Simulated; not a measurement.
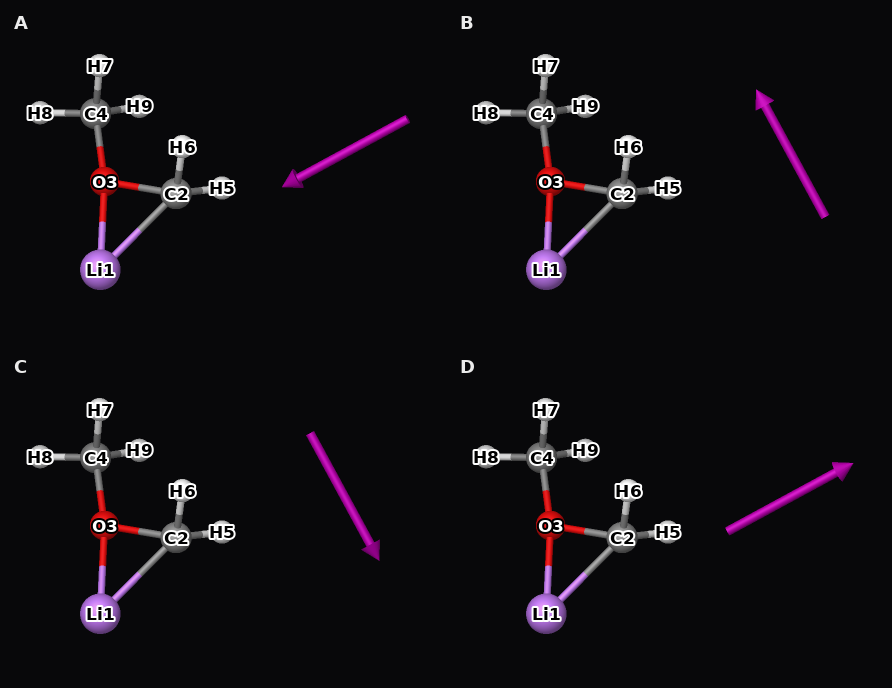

The same molecule four times, each with an arrow. Computed geometry: PBE-D4/def2-SVP optimisation. No frequency run is at hand to confirm it as a minimum. Method: RKS PBE-D4/def2-SVP.

Which arrow points along the dipole moment, from the negative to the positive end?

A. The dipole moment is 3.71 D; it points from the side of H5, H6 to the side of Li1, H8 (the outermost atoms at the two ends).

Timing: the run behind this (9 atoms in its input) took 19 s (wall time) on 2 threads of Arm Neoverse V2. The host was shared, and the program was a development build.
